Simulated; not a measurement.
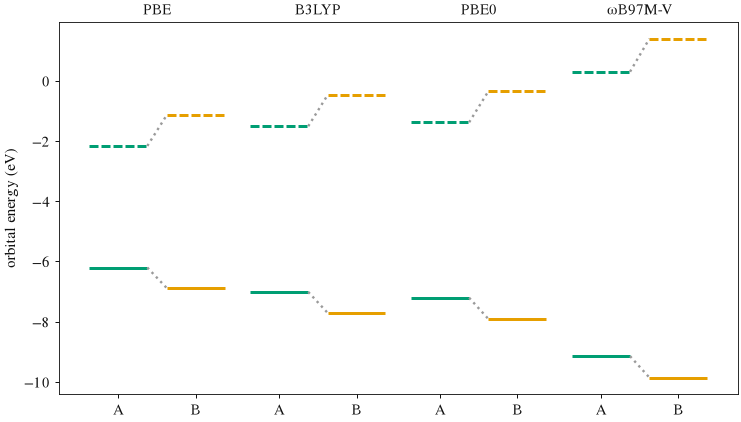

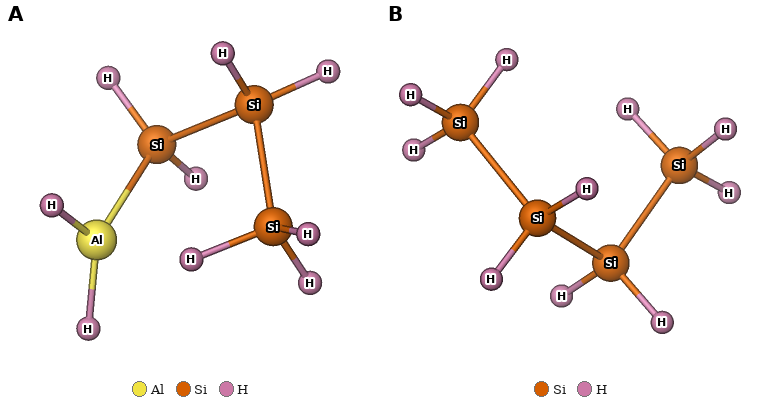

One change: A, AlSi₃H₉ (SMILES [AlH2][SiH2][SiH2][SiH3]), becomes B, Si₄H₁₀ (SMILES [SiH3][SiH2][SiH2][SiH3]). AlH₂ on Si is replaced by SiH₃. HOMO (solid) and LUMO (dashed) computed in def2-TZVPP at PBE0-D4/def2-TZVP geometries, both minima by their frequencies, gas phase. Empty levels above zero depend strongly on the basis.

What does the change do to HOMO and LUMO?

PBE: the HOMO falls by 0.68 eV, the LUMO rises by 1.02 eV, and the separation goes from 4.04 to 5.73 eV. B3LYP: the HOMO falls by 0.69 eV, the LUMO rises by 1.03 eV, and the separation goes from 5.50 to 7.23 eV. PBE0: the HOMO falls by 0.71 eV, the LUMO rises by 1.03 eV, and the separation goes from 5.83 to 7.57 eV. ωB97M-V: the HOMO falls by 0.71 eV, the LUMO rises by 1.09 eV, and the separation goes from 9.45 to 11.25 eV.

Do the functionals agree on the effect?

They agree on the direction for both levels; the HOMO shift lies between −0.71 and −0.68 eV and the LUMO shift between 1.02 and 1.09 eV, while the separations themselves differ by up to 5.5 eV between functionals.

Caveats: one conformer of each flexible molecule.
